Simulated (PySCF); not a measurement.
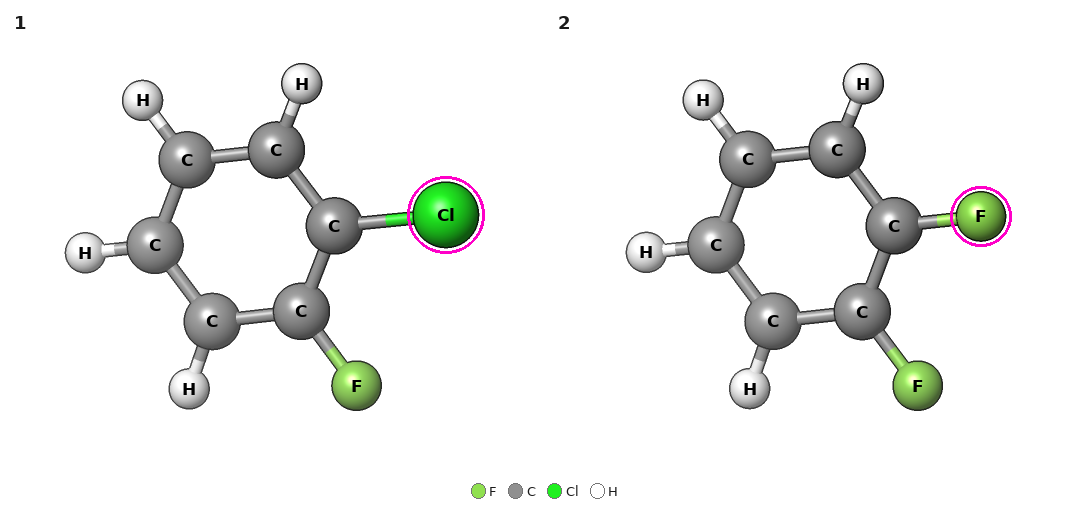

2 molecules with one skeleton, seen from the same side and at one scale; the atom that differs is circled. Each species is neutral and a spin singlet. Computed geometries: GFN2-xTB optimisations, one conformation each. Properties computed with PySCF 2.14.0.

One atom differs, called X below: Cl in panel 1, F in panel 2. Their formulas are C6H4ClF (`Fc1ccccc1Cl`), C6H4F2 (`Fc1ccccc1F`).

In which is the GIAO shielding of the C bonded to X larger (PBE0/pcSseg-1)?

Answer. In panel 1 (X = Cl).

In which is the HOMO–LUMO gap larger (PBE0/pcSseg-1)?

Answer. In panel 2 (X = F).

Give the values. With GFN2-xTB: length of X–C (Å), mean angle C–C–X (°). With PBE0/pcSseg-1: dipole moment (D), HOMO energy (Kohn–Sham orbital) (eV), HOMO–LUMO gap (eV), Hirshfeld charge of X (e), GIAO shielding of the C bonded to X (ppm).

```
                                 quantity  1 (Cl)  2 (F)   2 − 1
                        length of X–C (Å)   1.726  1.344  −0.382
                     mean angle C–C–X (°)   120.5  119.9    −0.6
                        dipole moment (D)    2.62   2.59   −0.03
     HOMO energy (Kohn–Sham orbital) (eV)   −7.36  −7.42   −0.06
                       HOMO–LUMO gap (eV)    6.53   6.75   +0.22
                Hirshfeld charge of X (e)   −0.03  −0.08   −0.05
GIAO shielding of the C bonded to X (ppm)    53.7   26.2   −27.5
```

Timing: of two timed runs behind this (PBE0/pcSseg-1 NMR shielding; inputs of 12 atoms), the shorter needed 16 s of wall time and the longer 21 s, on one thread of Intel Xeon at 2.3 GHz (where recorded). Some hosts were shared, so the times are rough.
